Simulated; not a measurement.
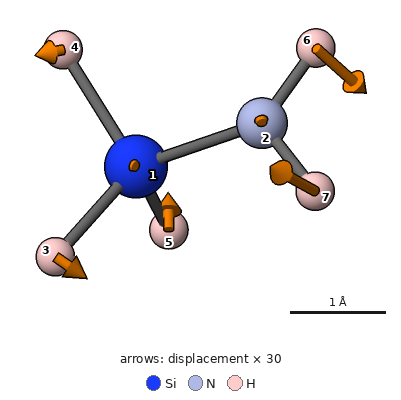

This is a relaxation of SiNH₅. The starting structure is drawn; orange arrows show the displacements, 30 times their true length. The two geometries are superimposed by the best rigid fit.

A ball-and-stick model, seen at a tilt.

Computed with RKS PBE0-D4/def2-TZVP. Settings: force threshold 0.005 eV/Å; at most 200 steps.

### Which element moves most?

Hydrogen: up to 0.031 Å, against 0.004 Å for nitrogen.

### What did the optimiser do to the structure, and how much energy did it gain?

H7 moves most after the best rigid fit: 0.031 Å. Largest moves by element: H 0.031 Å, N 0.004 Å, Si 0.003 Å. Over 5 geometry steps the energy falls by 0.03 kJ/mol. The largest force component goes from 0.066 to 0.0036 eV/Å. Cost: 4 s on 4 threads of Arm Neoverse V1 (shared host).
